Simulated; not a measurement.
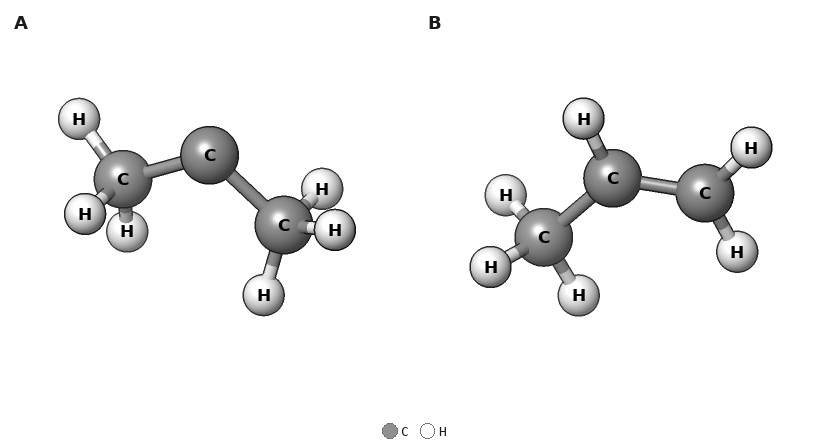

2 stationary structures of one formula. Geometries: PBE0-D4/def2-TZVP. Electronic energies: RHF-CCSD(T) (frozen core)/def2-TZVPP, without zero-point energy. No frequency run is at hand to confirm each as a minimum. Each is one conformer, not always the lowest.

Rank them by energy, lowest first.

Answer. B is lowest; A lies 3.010 eV above it.

Cost: two timed runs behind this (CCSD(T)/def2-TZVPP; inputs of 9 atoms) took 30 s of wall time each, on 2 threads of Arm Neoverse V2. The hosts were shared, and the program was a development build.
